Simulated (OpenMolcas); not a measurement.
**A workflow on H2O+ (SMILES [OH2+])**

Aim: a series of 9 runs (ROHF/3-21G, CASSCF(7,6)/3-21G, CASPT2(7,6)/3-21G, CASPT2[IPEA 0](7,6)/3-21G, SC-NEVPT2(7,6)/3-21G, PC-NEVPT2(7,6)/3-21G, MC-PDFT[tPBE](7,6)/3-21G, MRCI(7,6)/3-21G, and more) of H2O+. 

The results are computed with OpenMolcas 26.06.

## Step 1: Starting point

H2O+ has 3 atoms, charge +1, and is taken as a doublet. SMILES: `[OH2+]`. The O1–H2 distance was set to 1.256 Å, away from the relaxed value.

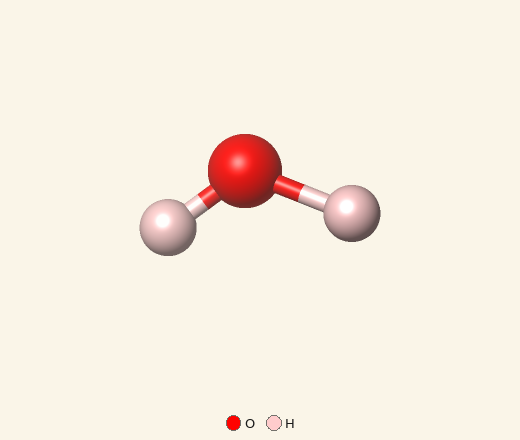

Viewed from a chosen angle; oxygen red, hydrogen pink.

## Step 2: The energy at ROHF/3-21G (run 1)

Contents of step1.input:

```
* H2O Hartree-Fock

&GATEWAY
  BasLib
  $CurrDir
  Coord
  3
  angstrom
  O       -0.444635       0.048464      -0.234762
  H        0.490020       0.658280       0.340630
  H       -0.419195      -0.950646      -0.336002
  Basis
  3-21G
  Group
  NoSym

&SEWARD

&SCF
  UHF
  Charge
  1
  Spin
  2
  PrOrbitals
  1 1

&RASSCF
  FileOrb
  $Project.UnaOrb
  Spin
  2
  Nactel
  1 0 0
  Inactive
  4
  Ras2
  1
  OutOrbitals
  Canonical
  OrbListing
  Nothing
```

The basis set 3-21G is read from a file made from the Basis Set Exchange's data (not shown).

Started as:

```sh
$ export MOLCAS_MEM=1860
$ pymolcas step1.input > step1.log
```

Standard output:

```text
--- Start Module: gateway ---
[...]
--- Stop Module: gateway /rc=_RC_ALL_IS_WELL_ ---
[...]
      Basis functions           13
[...]
--- Start Module: scf ---
[...]
       Convergence after  15 Iterations
[...]
::    Total SCF energy                                -75.1808499010
[...]
      Total spin, S                                     0.5067776840
[...]
--- Stop Module: scf /rc=_RC_ALL_IS_WELL_ ---
--- Start Module: rasscf ---
[...]
      Number of active orbitals                  1
[...]
      Spin quantum number                      0.5
[...]
      Active orbitals                            1
[...]
      Number of CSFs                             1
[...]
      Number of root(s) required                 1
[...]
      Convergence after  6 iterations
[...]
      printout of CI-coefficients larger than  0.05 for root  1
      energy=     -75.178328
      conf/sym  1     Coeff  Weight
             1  u   1.00000 1.00000
      Natural orbitals and occupation numbers for root  1
      sym 1:   1.000000
      ************************************************************************************************************************
      *                                                    Final results                                                     *
[...]
::    RASSCF root number  1 Total energy:    -75.17832805
[...]
      Total electronic charge=    9.000000
      Total            charge=    1.000000
[...]
      Dipole Moment (debye):
      Origin of the operator (angstrom)=   -0.3909    0.0267   -0.2082
                   X=  2.6872E+00               Y= -9.1992E-01               Z=  1.3466E+00           Total=  3.1433E+00
      Center of Charge (angstrom)
[...]
--- Stop Module: rasscf /rc=_RC_ALL_IS_WELL_ ---
[...]
```

Wall time 2.3 s (1 thread of Arm Neoverse V1, shared host); peak memory 0.37 GiB.

## Step 3: A single-point energy at CASSCF(7,6)/3-21G (run 2)

Contents of step2.inp:

```
&GATEWAY
  BasLib=$CurrDir
  Coord
  3
  angstrom
  O       -0.444635       0.048464      -0.234762
  H        0.490020       0.658280       0.340630
  H       -0.419195      -0.950646      -0.336002
  Basis=3-21G
  Group=NoSym

&SEWARD

&RASSCF
  FileOrb=$CurrDir/step1.RasOrb
  Spin=2
  Nactel=7 0 0
  Inactive=1
  Ras2=6
  OrbListing=Nothing
  OrbAppear=Compact
```

The basis set 3-21G is read from a file made from the Basis Set Exchange's data (not shown).

Started as:

```sh
$ export MOLCAS_MEM=1860
$ pymolcas step2.inp > step2.log
```

Standard output:

```text
--- Start Module: gateway ---
[...]
--- Stop Module: gateway /rc=_RC_ALL_IS_WELL_ ---
--- Start Module: seward ---
[...]
      Basis functions           13
--- Stop Module: seward /rc=_RC_ALL_IS_WELL_ ---
--- Start Module: rasscf ---
[...]
      Number of active orbitals                  6
[...]
      Spin quantum number                      0.5
[...]
      Active orbitals                            6
[...]
      Number of CSFs                           210
[...]
      Number of root(s) required                 1
[...]
      Convergence after 10 iterations
[...]
      printout of CI-coefficients larger than  0.05 for root  1
      energy=     -75.239305
      conf/sym  111111     Coeff  Weight
             1  222u00  -0.98390 0.96805
            37  220u02  -0.08582 0.00737
            56  202u20  -0.11938 0.01425
      Natural orbitals and occupation numbers for root  1
      sym 1:   1.998846   1.962974   1.977997   1.000000   0.037242   0.022941
      ************************************************************************************************************************
      *                                                    Final results                                                     *
[...]
::    RASSCF root number  1 Total energy:    -75.23930542
[...]
      Total electronic charge=    9.000000
      Total            charge=    1.000000
[...]
      Dipole Moment (debye):
      Origin of the operator (angstrom)=   -0.3909    0.0267   -0.2082
                   X=  2.4405E+00               Y= -9.6504E-01               Z=  1.2081E+00           Total=  2.8891E+00
      Center of Charge (angstrom)
[...]
--- Stop Module: rasscf /rc=_RC_ALL_IS_WELL_ ---
[...]
```

It took 1.9 s on 1 thread of Arm Neoverse V1, shared host; peak memory 0.37 GiB.

Runs 3 to 8 aren't shown in full; the table further down has their settings and results.

## Step 4: A single-point energy at MRACPF(7,6)/3-21G (run 9)

Contents of step9.input:

```
&GATEWAY
 BasLib = $CurrDir
 Coord
 3
 angstrom
 O       -0.444635       0.048464      -0.234762
 H        0.490020       0.658280       0.340630
 H       -0.419195      -0.950646      -0.336002
 Basis = 3-21G
 Group = NoSym

&SEWARD

&RASSCF
 FileOrb = $CurrDir/step2.RasOrb
 Spin = 2
 Nactel = 7 0 0
 Inactive = 1
 Ras2 = 6
 OrbListing = Nothing
 OrbAppear = Compact

&MOTRA
 LumOrb
 Frozen = 1

&GUGA
 Electrons = 7
 Spin = 2
 Inactive = 0
 Active = 6
 CIAll = 1

&MRCI
 ACPF
```

The basis set 3-21G is read from a file made from the Basis Set Exchange's data (not shown).

Started as:

```sh
$ export MOLCAS_MEM=1860
$ pymolcas step9.input > step9.log
```

Standard output:

```text
--- Start Module: gateway ---
[...]
--- Stop Module: gateway /rc=_RC_ALL_IS_WELL_ ---
[...]
      Basis functions           13
[...]
      Number of active orbitals                  6
[...]
      Spin quantum number                      0.5
[...]
      Active orbitals                            6
[...]
      Number of CSFs                           210
[...]
      Number of root(s) required                 1
[...]
      Convergence after  5 iterations
[...]
      printout of CI-coefficients larger than  0.05 for root  1
      energy=     -75.239305
      conf/sym  111111     Coeff  Weight
             1  222u00  -0.98390 0.96805
            37  220u02  -0.08582 0.00736
            56  202u20  -0.11937 0.01425
      Natural orbitals and occupation numbers for root  1
      sym 1:   1.998846   1.962976   1.977999   1.000000   0.037239   0.022939
      ************************************************************************************************************************
      *                                                    Final results                                                     *
[...]
::    RASSCF root number  1 Total energy:    -75.23930542
[...]
      Dipole Moment (debye):
      Origin of the operator (angstrom)=   -0.3909    0.0267   -0.2082
                   X=  2.4406E+00               Y= -9.6506E-01               Z=  1.2081E+00           Total=  2.8892E+00
      Center of Charge (angstrom)
[...]
      *** WARNING: Default frozen orbitals is overwritten by user input.
      *** Default values:   1
[...]
--- Start Module: guga ---
[...]
--- Stop Module: guga /rc=_RC_ALL_IS_WELL_ ---
--- Start Module: mrci ---
[...]
       USE THE DEFAULT ACPF G-VALUE GFAC=  0.28571428571428570
[...]
    MR ACPF CALCULATION.
[...]
            REFERENCE CI ENERGY:   -75.23930542
[...]
        ACPF CORRELATION ENERGY:    -0.05250252
                    ACPF ENERGY:   -75.29180794
[...]
      Total electronic charge=    9.000000
      Total            charge=    1.000000
[...]
  ACPF State   1     Total energy:    -75.29180794
[...]
--- Stop Module: mrci /rc=_RC_ALL_IS_WELL_ ---
[...]
```

Run time: 2.3 s. Hardware: 1 thread of Arm Neoverse V1, shared host; peak memory 0.37 GiB.

## Step 5: The series

```
run                      level   active rule  inactive  energy (Eh)  wall time
  1                 ROHF/3-21G             –         –   -75.178328      2.3 s
  2          CASSCF(7,6)/3-21G  full valence         1   -75.239305      1.9 s
  3          CASPT2(7,6)/3-21G  full valence         1   -75.286251      1.9 s
  4  CASPT2[IPEA 0](7,6)/3-21G  full valence         1   -75.286840      1.9 s
  5       SC-NEVPT2(7,6)/3-21G  full valence         1   -75.284896      1.9 s
  6       PC-NEVPT2(7,6)/3-21G  full valence         1   -75.285907        2 s
  7   MC-PDFT[tPBE](7,6)/3-21G  full valence         1   -75.430080      2.1 s
  8            MRCI(7,6)/3-21G  full valence         1   -75.291323      2.3 s
  9          MRACPF(7,6)/3-21G  full valence         1   -75.291808      2.3 s
```

## Step 6: Summary of results

| quantity | value |
| --- | --- |
| run 9, MRACPF(7,6)/3-21G: total energy | -75.29181 Eh |

In words: Below the ROHF energy at the same shape and in the same basis (3-21G): CASSCF(7,6) -61.0 mEh; CASPT2(7,6) -107.9 mEh; CASPT2[IPEA 0](7,6) -108.5 mEh; SC-NEVPT2(7,6) -106.6 mEh; PC-NEVPT2(7,6) -107.6 mEh; MRCI(7,6) -113.0 mEh. Active-space methods hold only the correlation inside their space unless a perturbation or CI step follows. All runs together took 19 s, the longest 2.3 s.
